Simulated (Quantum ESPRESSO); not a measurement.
## CdRu₂: projected density-of-states run

- system: CdRu₂ (I4/mmm, 3 atoms in the cell)
- method: Kohn-Sham DFT of a periodic cell, PBEsol with D3M, SPMS 1.0 PBE (Quantum ESPRESSO 7.5)

The structure was made by swapping elements on the sites of another compound; it need not be a known phase.

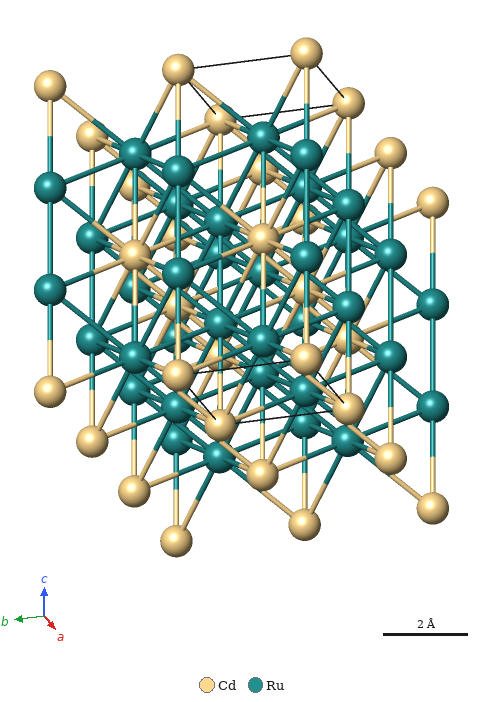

The structure as given in the input (ball-and-stick view of the cell 2 times as large as that of the calculation, set on its symmetry axes, repeated 3 × 2 × 1, seen at an oblique angle). An atom can appear more than once, as a periodic image.

Input
```
&CONTROL
  calculation = 'scf'
  prefix = 'pwscf'
  outdir = './tmp'
  pseudo_dir = './pseudo'
  tprnfor = .true.
  tstress = .true.
  disk_io = 'low'
/
&SYSTEM
  ibrav = 0
  nat = 3
  ntyp = 2
  ecutwfc = 70
  nbnd = 36
  input_dft = 'pbesol'
  occupations = 'smearing'
  smearing = 'gaussian'
  degauss = 0.00999582
  vdw_corr = 'grimme-d3'
  dftd3_version = 5
&ELECTRONS
  conv_thr = 6d-10
  electron_maxstep = 80
  mixing_beta = 0.5
/
ATOMIC_SPECIES
Cd   112.4140 48_Cd_20_2.2_2.3_pbe_n_v1.0.upf
Ru   101.0700 44_Ru_16_2.3_2.5_pbe_n_v1.0.upf
CELL_PARAMETERS angstrom
  -1.6255794000    1.6255794000    3.9933373600
   1.6255794000   -1.6255794000    3.9933373600
   1.6255794000    1.6255794000   -3.9933373600
ATOMIC_POSITIONS crystal
Cd     0.0000000000    0.0000000000    0.0000000000
Ru     0.3330000000    0.3330000000    0.0000000000
Ru     0.6670000000    0.6670000000    0.0000000000
K_POINTS automatic
11 11 11 0 0 0
```

Launch command:
```bash
OMP_NUM_THREADS=1 pw.x -in pw.in > pw.out
```

Output
```
This program is part of the open-source Quantum ESPRESSO suite
     for quantum simulation of materials; please cite
         "P. Giannozzi et al., J. Phys.:Condens. Matter 21 395502 (2009);
         "P. Giannozzi et al., J. Phys.:Condens. Matter 29 465901 (2017);
         "P. Giannozzi et al., J. Chem. Phys. 152 154105 (2020);
          URL
     in publications or presentations arising from this work. More details at

 %%%%%%%%%%%%%%%%%%%%%%%%%%%%%%%%%%%%%%%%%%%%%%%%%%%%%%%%%%%%%%%%%%%%%%%%%%%%%%
     Error in routine  read_namelists (1):
      bad line in namelist &system: "&ELECTRONS" (error could be in the previous line)
 %%%%%%%%%%%%%%%%%%%%%%%%%%%%%%%%%%%%%%%%%%%%%%%%%%%%%%%%%%%%%%%%%%%%%%%%%%%%%%

     stopping ...
```

What the run reported

```json
{"quantity": "outcome", "value": "refused by the program"}
{"quantity": "space group (tolerance 0.01 Å)", "value": "I4/mmm (139)"}
{"quantity": "hardware", "value": "1 thread of Intel Xeon (Sapphire Rapids), 16 GiB of memory available, shared host"}
```

What went wrong

Some settings of this run were drawn to be unusual or wrong. The program refused the input: “read_namelists (1): bad line in namelist &system: "&ELECTRONS" (error could be in the previous line)”

Time and hardware: the Quantum ESPRESSO run behind this (3 atoms in its input) lasted 0.01 s of wall time on one thread of Intel Xeon Platinum 8488C (Sapphire Rapids). The machine was shared with other jobs.
